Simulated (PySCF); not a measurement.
## Excited-state calculation of C4H12Si3

System: C4H12Si3, SMILES C[C@H]([SiH3])[SiH2]C#C[SiH3].
Method: TDDFT HCTH407/def2-SVPD, vertical, gas phase, core orbitals frozen in the response (PySCF 2.14.0).

The geometry comes from this level: GFN2-xTB. It belongs to a series of runs on one base structure; here: HCTH407/def2-SVPD; 6 states; guess atom; damp 0.3.

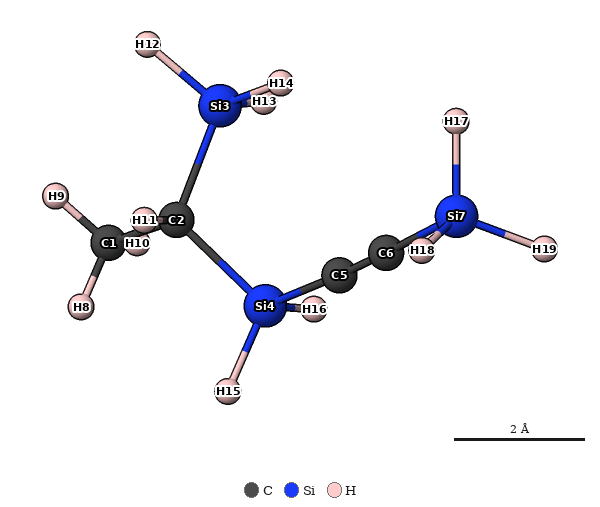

*The structure (ball-and-stick view, seen at a tilt; atoms are numbered from 1 in the order of the input).*

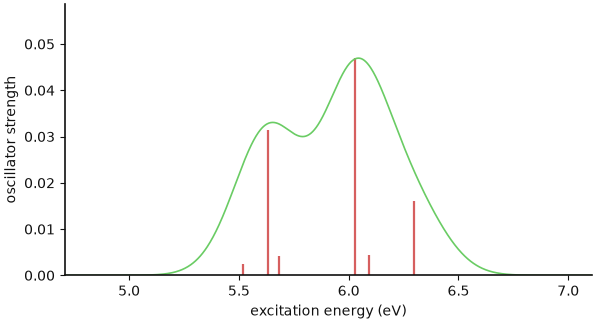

*Computed excitations as sticks (degenerate states added up, dark ones marked on the axis), with a Gaussian envelope of 0.35 eV full width at half maximum, scaled to the tallest.*

Of the 6 states the lowest lies at 5.52 eV (f = 0.002); the strongest line is at 6.03 eV, or 206 nm (f = 0.047).

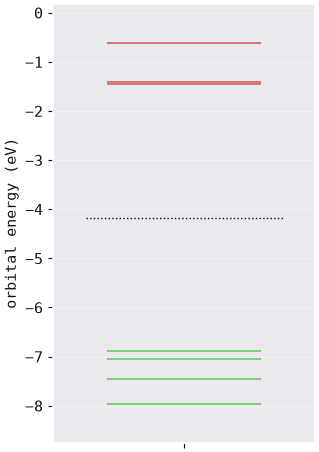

*Orbital energies near the frontier; the dotted line parts filled from empty levels, and levels within 0.02 eV of each other stand side by side.*

Highest filled −6.90 eV, lowest empty −1.45 eV, 5.45 eV apart.

The input that produced these results follows, with the program's output.

**Input file**
```
{"job": {"kind": "uv", "xc": "HCTH407", "basis": "def2-SVPD", "nstates": 6, "ntriplets": 2, "tda": false, "scf": {"guess": "atom", "damp": 0.3}}, "charge": 0, "multiplicity": 1}
C     -2.909962    -0.789135     0.168343
C     -1.500741    -0.219551     0.332400
Si    -1.370350     1.512434    -0.452246
Si    -0.189119    -1.442266    -0.324452
C      1.470138    -0.702123     0.023088
C      2.534723    -0.180738     0.271333
Si     4.140936     0.651055     0.650741
H     -3.004446    -1.758709     0.657491
H     -3.654436    -0.121745     0.601929
H     -3.153358    -0.920009    -0.884845
H     -1.313502    -0.100519     1.405799
H     -2.391224     2.385915     0.139290
H     -1.619185     1.413268    -1.893298
H     -0.042433     2.074112    -0.210514
H     -0.292847    -2.730698     0.378813
H     -0.338882    -1.648315    -1.771440
H      3.943803     2.099177     0.534216
H      4.535879     0.297153     2.017540
H      5.145204     0.189943    -0.311765
```

The first line tells a small driver script what to run in PySCF; the rest is the geometry in Å.

Run as:
```bash
OMP_NUM_THREADS=1 python <driver script> task.json out
```

**The program's output**
```
damping 0.30 in the first 6 cycles
final grid: 145080 points
cycle   1  E = -1027.2850566651  dE =  1.222e+00  |g| = 1.290e+00  |ddm| = 9.150e+00
cycle   2  E = -1027.4511222849  dE = -1.661e-01  |g| = 1.040e+00  |ddm| = 3.529e+00
cycle   3  E = -1027.5093481665  dE = -5.823e-02  |g| = 9.699e-01  |ddm| = 3.119e+00
cycle   4  E = -1027.4785978870  dE =  3.075e-02  |g| = 9.928e-01  |ddm| = 2.888e+00
cycle   5  E = -1027.3510977870  dE =  1.275e-01  |g| = 1.239e+00  |ddm| = 3.082e+00
cycle   6  E = -1023.3388269531  dE =  4.012e+00  |g| = 3.287e+00  |ddm| = 1.645e+01
cycle   7  E = -985.7365055045  dE =  3.760e+01  |g| = 9.229e+00  |ddm| = 2.727e+01
cycle   8  E = -1026.1012417648  dE = -4.036e+01  |g| = 2.346e+00  |ddm| = 2.241e+01
cycle   9  E = -1027.2217014934  dE = -1.120e+00  |g| = 1.339e+00  |ddm| = 9.577e+00
cycle  10  E = -1027.6580731071  dE = -4.364e-01  |g| = 6.129e-01  |ddm| = 2.845e+00
cycle  11  E = -1027.7623815291  dE = -1.043e-01  |g| = 2.641e-01  |ddm| = 1.411e+00
cycle  12  E = -1027.7819280600  dE = -1.955e-02  |g| = 7.210e-02  |ddm| = 5.521e-01
cycle  13  E = -1027.7834245440  dE = -1.496e-03  |g| = 2.406e-02  |ddm| = 1.713e-01
cycle  14  E = -1027.7836013890  dE = -1.768e-04  |g| = 6.757e-03  |ddm| = 5.897e-02
cycle  15  E = -1027.7836148933  dE = -1.350e-05  |g| = 1.862e-03  |ddm| = 1.435e-02
cycle  16  E = -1027.7836159306  dE = -1.037e-06  |g| = 4.081e-04  |ddm| = 3.900e-03
cycle  17  E = -1027.7836159816  dE = -5.102e-08  |g| = 8.038e-05  |ddm| = 1.367e-03
cycle  18  E = -1027.7836159835  dE = -1.867e-09  |g| = 3.617e-05  |ddm| = 2.086e-04
cycle  19  E = -1027.7836159838  dE = -3.524e-10  |g| = 1.119e-05  |ddm| = 8.450e-05
converged SCF energy = -1027.7836159838

Static polarisability (au): isotropic 134.395, principal 104.132 124.311 174.744

Singlet excitations
state   eV       nm        f      main configurations
  1   5.5190    224.6   0.00245   H->L+1 0.88, H-1->L 0.12
  2   5.6325    220.1   0.03151   H->L 0.70, H-1->L+1 0.28
  3   5.6824    218.2   0.00425   H-1->L 0.88, H->L+1 0.12
  4   6.0272    205.7   0.04695   H-2->L 0.76, H-1->L+1 0.20
  5   6.0948    203.4   0.00432   H-2->L+1 0.99
  6   6.2956    196.9   0.01600   H->L+2 0.95

Triplet excitations (Tamm-Dancoff, eV): 4.5672 5.0807
```

**Summary**

```csv
quantity,value
outcome,converged
total energy,−1027.783616 hartree
HOMO,−6.90 eV
LUMO,−1.45 eV
dipole moment,0.75 D
mean polarisability,134.40 a.u.
lowest singlet excitation,5.52 eV
hardware,"1 CPU thread, shared host"
wall time,78 s
peak memory,0.75 GiB
```

**Notes**

Settings noted for this run: HCTH407/def2-SVPD; 6 states; guess atom; damp 0.3.

Hardware: one thread of Arm Neoverse V1. The machine was shared with other jobs.
